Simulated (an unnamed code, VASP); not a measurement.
## Li (Li(100)): VASP beside the unnamed code

One calculation is typed for both programs; each brings its own data sets. How far apart do they land? Valence electrons are named where the data sets of a main pair hold unlike numbers.

Main program and level: unnamed code; plane waves, with VASP 6.6.1 beside it; band structure at LDA.

## Step 1: The structure

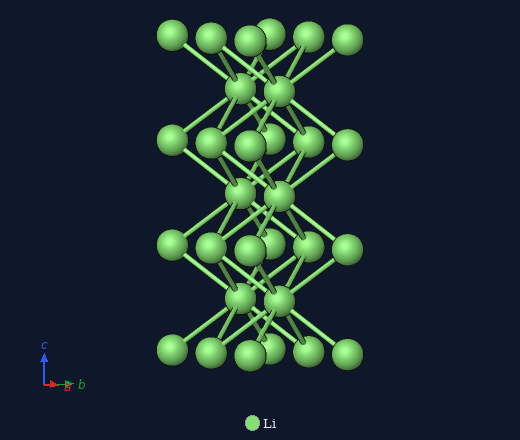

Start, viewed from the side, with the c axis up; lithium green. 2×1×1 cells are drawn. Some periodic images of atoms are drawn too.

The cell holds 7 atoms: 7 Li. Its edges and angles: a = 3.490 Å, b = 3.490 Å, c = 28.470 Å, α = 90.0°, β = 90.0°, γ = 90.0°. Vacuum lies along c.

Structure file:

```cif
data_structure
_symmetry_space_group_name_H-M 'P 1'
_symmetry_Int_Tables_number 1
_cell_length_a 3.4900
_cell_length_b 3.4900
_cell_length_c 28.4700
_cell_angle_alpha 90.000
_cell_angle_beta 90.000
_cell_angle_gamma 90.000
_cell_volume 346.77
loop_
_atom_site_label
_atom_site_type_symbol
_atom_site_fract_x
_atom_site_fract_y
_atom_site_fract_z
_atom_site_occupancy
Li1 Li 0.00000 0.00000 0.31612 1
Li2 Li 0.50000 0.50000 0.37741 1
Li3 Li 0.00000 0.00000 0.43871 1
Li4 Li 0.50000 0.50000 0.50000 1
Li5 Li 0.00000 0.00000 0.56129 1
Li6 Li 0.50000 0.50000 0.62259 1
Li7 Li 0.00000 0.00000 0.68388 1
```

## Step 2: VASP: band structure, LDA

With cell and atoms fixed, the geometry can't cause a difference; cores, projectors, grids and the points listed under the comparison can.

Lines of VASP's logs that name or quote its potential files are left out.

The input, INCAR:

```
SYSTEM = Li
PREC = Normal
ENCUT = 300
EDIFF = 1E-06
NELM = 120
ISMEAR = -1
SIGMA = 0.1
LREAL = .FALSE.
ALGO = Fast
GGA = CA
NBANDS = 21
LORBIT = 11
LWAVE = .FALSE.
LCHARG = .TRUE.
IDIPOL = 3
LDIPOL = .TRUE.
DIPOL = 0.5 0.5 0.5
LVHAR = .TRUE.
LVACPOTAV = .TRUE.
LELF = .TRUE.
NEDOS = 1500
```

The input, POSCAR:

```
Li
1.0
    3.4900000000      0.0000000000      0.0000000000
    0.0000000000      3.4900000000      0.0000000000
    0.0000000000      0.0000000000     28.4700000000
Li
7
Direct
    0.0000000000      0.0000000000      0.3161222339
    0.5000000000      0.5000000000      0.3774148226
    0.0000000000      0.0000000000      0.4387074113
    0.5000000000      0.5000000000      0.5000000000
    0.0000000000      0.0000000000      0.5612925887
    0.5000000000      0.5000000000      0.6225851774
    0.0000000000      0.0000000000      0.6838777661
```

The input, KPOINTS:

```
Automatic mesh
0
Gamma
12 12 1
0 0 0
```

The input, KPOINTS_OPT:

```
Line mode
14
Line-mode
Reciprocal
  0.50000000   0.50000000   0.00000000 M
  0.00000000   0.00000000   0.00000000 GAMMA

  0.00000000   0.00000000   0.00000000 GAMMA
  0.00000000   0.50000000   0.00000000 X

  0.00000000   0.50000000   0.00000000 X
  0.50000000   0.50000000   0.00000000 M
```

PAW data sets: Li (LDA family, release 64).

Launch:

```bash
$ mpirun -np 2 vasp_std
```

The program printed:

```text
[banner, memory and clock lines left out]
running    2 mpi-ranks, on    1 nodes
 distrk:  each k-point on    2 cores,    1 groups
 distr:  one band on    1 cores,    2 groups

 POSCAR found type information on POSCAR Li
 POSCAR found :  1 types and       7 ions
 LDA part: xc-table for (Slater(with rela. corr.)+CA(PZ))
 , standard interpolation
|                                                                             |
|           W    W    AA    RRRRR   N    N  II  N    N   GGGG   !!!           |
|           W    W   A  A   R    R  NN   N  II  NN   N  G    G  !!!           |
|           W    W  A    A  R    R  N N  N  II  N N  N  G       !!!           |
|           W WW W  AAAAAA  RRRRR   N  N N  II  N  N N  G  GGG   !            |
|           WW  WW  A    A  R   R   N   NN  II  N   NN  G    G                |
|           W    W  A    A  R    R  N    N  II  N    N   GGGG   !!!           |
|                                                                             |
|     The number of bands has been changed from the values supplied in        |
|     The orbitals not found in the WAVECAR file will be initialized with     |
|     random numbers, which is usually adequate. For correlated               |
|     calculations, however, you should redo the groundstate calculation.     |
|     I found NBANDS = 21. Now, NBANDS = 22.                                  |
|                                                                             |

 POSCAR, INCAR and KPOINTS ok, starting setup
 FFT: planning ... GRIDC
 FFT: planning ... GRID_SOFT
 FFT: planning ... GRID
 WAVECAR not read
 entering main loop
       N       E                     dE             d eps       ncg     rms          rms(c)
DAV:   1    -0.673963619598E+01   -0.67396E+01   -0.11916E+03  1232   0.114E+02
DAV:   2    -0.144437005367E+02   -0.77041E+01   -0.73992E+01  1630   0.247E+01
DAV:   3    -0.148288348528E+02   -0.38513E+00   -0.38032E+00  1604   0.460E+00
DAV:   4    -0.148449583975E+02   -0.16124E-01   -0.16115E-01  1662   0.975E-01
DAV:   5    -0.148460069025E+02   -0.10485E-02   -0.10485E-02  1792   0.250E-01    0.167E+00
RMM:   6    -0.138914015311E+02    0.95461E+00   -0.83100E-02  1436   0.444E-01    0.140E+00
RMM:   7    -0.136361089018E+02    0.25529E+00   -0.13486E-02  1363   0.206E-01    0.567E-01
RMM:   8    -0.135309327398E+02    0.10518E+00   -0.28902E-02  1614   0.271E-01    0.463E-01
RMM:   9    -0.135420599430E+02   -0.11127E-01   -0.66605E-03  1414   0.132E-01    0.277E-01
RMM:  10    -0.134988296945E+02    0.43230E-01   -0.49673E-03  1550   0.115E-01    0.106E-01
RMM:  11    -0.134993686558E+02   -0.53896E-03   -0.72781E-04  1546   0.551E-02    0.445E-02
RMM:  12    -0.134998281224E+02   -0.45947E-03   -0.69860E-04  1583   0.447E-02    0.287E-02
RMM:  13    -0.135009823087E+02   -0.11542E-02   -0.24277E-04  1546   0.259E-02    0.166E-02
RMM:  14    -0.135012264633E+02   -0.24415E-03   -0.40927E-05  1517   0.136E-02    0.630E-03
RMM:  15    -0.135014659003E+02   -0.23944E-03   -0.39653E-05  1734   0.926E-03    0.282E-03
RMM:  16    -0.135014773542E+02   -0.11454E-04   -0.67588E-06  1519   0.547E-03    0.213E-03
RMM:  17    -0.135015071006E+02   -0.29746E-04   -0.85144E-06  1665   0.354E-03    0.684E-04
RMM:  18    -0.135015186884E+02   -0.11588E-04   -0.82887E-07  1485   0.186E-03    0.708E-04
RMM:  19    -0.135015446994E+02   -0.26011E-04   -0.12042E-06  1559   0.150E-03    0.280E-04
RMM:  20    -0.135015466288E+02   -0.19294E-05   -0.16077E-07  1328   0.816E-04    0.179E-04
RMM:  21    -0.135015483684E+02   -0.17395E-05   -0.94890E-08  1334   0.485E-04    0.951E-05
RMM:  22    -0.135015483924E+02   -0.23983E-07   -0.14114E-08  1101   0.344E-04
|                                                                             |
|           W    W    AA    RRRRR   N    N  II  N    N   GGGG   !!!           |
|           W    W   A  A   R    R  NN   N  II  NN   N  G    G  !!!           |
|           W    W  A    A  R    R  N N  N  II  N N  N  G       !!!           |
|           W WW W  AAAAAA  RRRRR   N  N N  II  N  N N  G  GGG   !            |
|           WW  WW  A    A  R   R   N   NN  II  N   NN  G    G                |
|           W    W  A    A  R    R  N    N  II  N    N   GGGG   !!!           |
|                                                                             |
|     Did not find any points to average over, which means that no vacuum     |
|     field-free region was found. Please increase the size of  your cell     |
|     in the dimension of the dipole correction to obtain accurate            |
|     workfunction values.                                                    |
|                                                                             |

   1 F= -.13501548E+02 E0= -.13437982E+02  d E =-.127132E+00
 Start KPOINTS_OPT (optional k-point list driver)
k-point batch [1-28\42]
       N       E                     dE             ncg
DAV:   1    -0.400816877370E+03   -0.26732E+04     1232
DAV:   2    -0.563839138996E+03   -0.16302E+03     1672
DAV:   3    -0.571867332834E+03   -0.80282E+01     1570
DAV:   4    -0.572031584756E+03   -0.16425E+00     1536
DAV:   5    -0.572036351496E+03   -0.47667E-02     1566
DAV:   6    -0.572036592524E+03   -0.24103E-03     1664
DAV:   7    -0.572036601227E+03   -0.87025E-05     1514
DAV:   8    -0.572036601598E+03   -0.37130E-06     1082
k-point batch [29-42\42]
       N       E                     dE             ncg
DAV:   1     0.777823416790E+03   -0.24076E+04      616
DAV:   2     0.667541557391E+03   -0.11028E+03      840
DAV:   3     0.661573229291E+03   -0.59683E+01      810
DAV:   4     0.661463599268E+03   -0.10963E+00      754
DAV:   5     0.661460969228E+03   -0.26300E-02      820
DAV:   6     0.661460860486E+03   -0.10874E-03      774
DAV:   7     0.661460855146E+03   -0.53407E-05      828
DAV:   8     0.661460854918E+03   -0.22798E-06      532
```

From OUTCAR (step 2):

```text
ion  position               nearest neighbor table
   1  0.000  0.000  0.316-   2 3.02   2 3.02   2 3.02   2 3.02
   2  0.500  0.500  0.377-   1 3.02   3 3.02   1 3.02   3 3.02   1 3.02   3 3.02   1 3.02   3 3.02

  LATTYP: Found a simple tetragonal cell.
 ALAT       =     3.4900000000
 C/A-ratio  =     8.1575931232

 Subroutine GETGRP returns: Found 16 space group operations
 (whereof 16 operations were pure point group operations)

The static configuration has the point symmetry D_4h.

 Found     28 irreducible k-points:

   k-points           NKPTS =     28   k-points in BZ     NKDIM =     28   number of bands    NBANDS=     22

   dimension x,y,z NGX =    16 NGY =   16 NGZ =  126
   dimension x,y,z NGXF=    32 NGYF=   32 NGZF=  252

   ENCUT  =  300.0 eV  22.05 Ry    4.70 a.u.   4.93  4.93 40.21*2*pi/ulx,y,z

   NELECT =       7.0000    total number of electrons

 k-points in reciprocal lattice and weights: Automatic mesh
   0.00000000  0.00000000  0.00000000       0.007
   0.08333333  0.00000000  0.00000000       0.028
   0.16666667  0.00000000  0.00000000       0.028
   0.25000000  0.00000000  0.00000000       0.028
   0.33333333  0.00000000  0.00000000       0.028
   0.41666667  0.00000000  0.00000000       0.028
   0.50000000  0.00000000  0.00000000       0.014
   0.08333333  0.08333333  0.00000000       0.028
   0.16666667  0.08333333  0.00000000       0.056
[...]
0.50000000  0.41666667  0.00000000       0.028
   0.50000000  0.50000000  0.00000000       0.007

 dipolmoment           0.000000      0.000000     -0.000000 electrons x Angstroem

 average (electrostatic) potential at core
       1 -34.2756       2 -33.5417       3 -33.5425       4 -33.5238       5 -33.5425
       6 -33.5417       7 -34.2756

 E-fermi :  -1.5225

 k-point     1 :       0.0000    0.0000    0.0000
  band No.  band energies     occupation
      1      -4.8475      2.00000
      2      -4.4431      2.00000
      3      -3.7400      2.00000
      4      -2.8007      1.99999
      5      -1.7851      1.86503
      6      -0.7839      0.00124
      7       0.3193      0.00000
      8       1.3618      0.00000
      9       1.5316      0.00000
     10       2.4306      0.00000
    ...

 k-point     2 :       0.0833    0.0000    0.0000
  band No.  band energies     occupation
      1      -4.7835      2.00000
      2      -4.3792      2.00000
      3      -3.6762      2.00000
      4      -2.7367      1.99999
      5      -1.7198      1.75595
      6      -0.7178      0.00064
      7       0.3823      0.00000
      8       1.4230      0.00000
      9       1.6099      0.00000
     10       2.4855      0.00000
    ...

 k-point     3 :       0.1667    0.0000    0.0000
  band No.  band energies     occupation
      1      -4.5913      2.00000
      2      -4.1875      2.00000
      3      -3.4854      2.00000
      4      -2.5471      1.99993
      5      -1.5307      1.04102
      6      -0.5337      0.00010
      7       0.5406      0.00000
      8       1.5186      0.00000
      9       1.6802      0.00000
     10       1.9918      0.00000
    ...

  Total       -1.7914050     -1.7914050     -0.8939107      0.0000000      0.0000000      0.0000000
  in kB       -8.2768682     -8.2768682     -4.1301555      0.0000000      0.0000000      0.0000000
  external PRESSURE =      -6.8946306 kB  Pullay stress =       0.0000000 kB

  energy-cutoff  :      300.00
  volume of cell :      346.77
      direct lattice vectors                 reciprocal lattice vectors
     3.490000000  0.000000000  0.000000000     0.286532951  0.000000000  0.000000000
     0.000000000  3.490000000  0.000000000     0.000000000  0.286532951  0.000000000
     0.000000000  0.000000000 28.470000000     0.000000000  0.000000000  0.035124693

 POSITION                                       TOTAL-FORCE (eV/Angst)
 -----------------------------------------------------------------------------------
      0.00000      0.00000      9.00000         0.000000     -0.000000      0.035853
      1.74500      1.74500     10.74500        -0.000000      0.000000      0.083446
      0.00000      0.00000     12.49000         0.000000      0.000000     -0.018450
      1.74500      1.74500     14.23500        -0.000000      0.000000     -0.000000
      0.00000      0.00000     15.98000        -0.000000      0.000000      0.018450
      1.74500      1.74500     17.72500        -0.000000      0.000000     -0.083446
      0.00000      0.00000     19.47000        -0.000000     -0.000000     -0.035853
 -----------------------------------------------------------------------------------
    total drift:                               -0.000000     -0.000000     -0.000000

  FREE ENERGIE OF THE ION-ELECTRON SYSTEM (eV)
  ---------------------------------------------------
  free  energy   TOTEN  =       -13.5015483924 eV

  energy  without entropy=      -13.3744159447  energy(sigma->0) =      -13.43798217

 vacuum level on the upper side and lower side of the slab         1.598         1.598

 total charge
# of ion       s       p       d       tot
------------------------------------------
    1        0.106   0.070   0.000   0.176
    2        0.110   0.113   0.000   0.223
    3        0.111   0.108   0.000   0.219
    4        0.110   0.110   0.000   0.221
    5        0.111   0.108   0.000   0.219
    6        0.110   0.113   0.000   0.223
    7        0.106   0.070   0.000   0.176
--------------------------------------------------
tot          0.765   0.692   0.000   1.457

[... 3 further parts left out ...]
```

This run has no spin polarisation. Its electron count is odd, so without a moment it is a metal by construction.

[end of part 1 of 2]

[Lines on the potential files, build, host, timing and source positions are cut from VASP's logs without a mark.]

[Logs are printed without paths, hosts, clocks, repeated set-up lines and the standing remarks that a program may print on its own settings, such as how far it seeks lower states.]

[Hosts, paths, dates, database ids (printed as entryN), source tags and the programs' standing remarks are cut or masked in the printed files.]
